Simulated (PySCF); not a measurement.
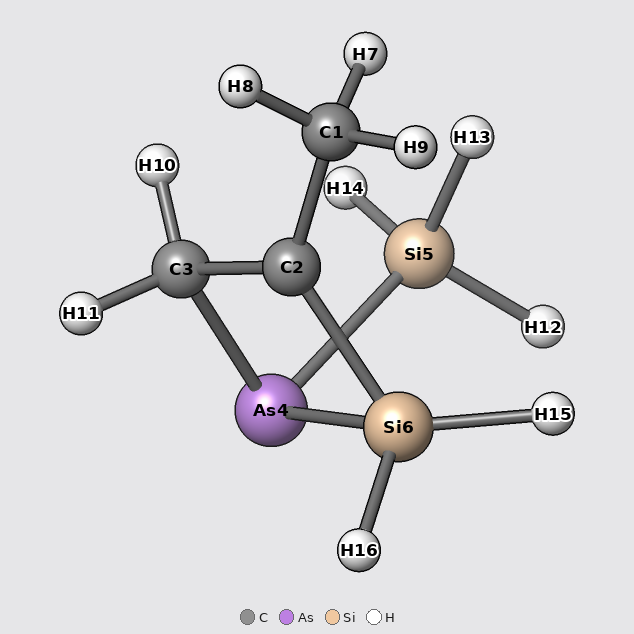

Charge 0, doublet. The computed structure is the end point of a GFN2-xTB optimisation. No frequency run is at hand to confirm it as a minimum. Level of theory: UKS B3LYP, def2-TZVP-core on As, pcH-1 on C H Si, non-relativistic (PySCF 2.14.0).

Give the isotropic hyperfine couplings (Fermi-contact term alone) of C1, C2, C3, Si5, Si6, H7, H8, H9, H10, H11, H12, H13, H14, H15, H16.

```json
{"atom": "C1", "isotope": "13C", "a_iso (MHz)": "−29.7"}
{"atom": "C2", "isotope": "13C", "a_iso (MHz)": "91.0"}
{"atom": "C3", "isotope": "13C", "a_iso (MHz)": "−29.4"}
{"atom": "Si5", "isotope": "29Si", "a_iso (MHz)": "−2.4"}
{"atom": "Si6", "isotope": "29Si", "a_iso (MHz)": "44.3"}
{"atom": "H7", "isotope": "1H", "a_iso (MHz)": "110.9"}
{"atom": "H8", "isotope": "1H", "a_iso (MHz)": "92.8"}
{"atom": "H9", "isotope": "1H", "a_iso (MHz)": "3.7"}
{"atom": "H10", "isotope": "1H", "a_iso (MHz)": "30.6"}
{"atom": "H11", "isotope": "1H", "a_iso (MHz)": "104.0"}
{"atom": "H12", "isotope": "1H", "a_iso (MHz)": "−0.3"}
{"atom": "H13", "isotope": "1H", "a_iso (MHz)": "0.6"}
{"atom": "H14", "isotope": "1H", "a_iso (MHz)": "−1.3"}
{"atom": "H15", "isotope": "1H", "a_iso (MHz)": "24.7"}
{"atom": "H16", "isotope": "1H", "a_iso (MHz)": "55.3"}
```

The geometry is semi-empirical. Around As, Si such bond lengths and angles can be off by a tenth of an ångström or more and by several degrees, and values that hang on the shape move with them.

Run time: the PySCF run behind this (16 atoms in its input) took 3.2 min (wall time) on one thread of Arm Neoverse V2, with a peak memory of 1.4 GiB. The host was shared, so the time is rough.
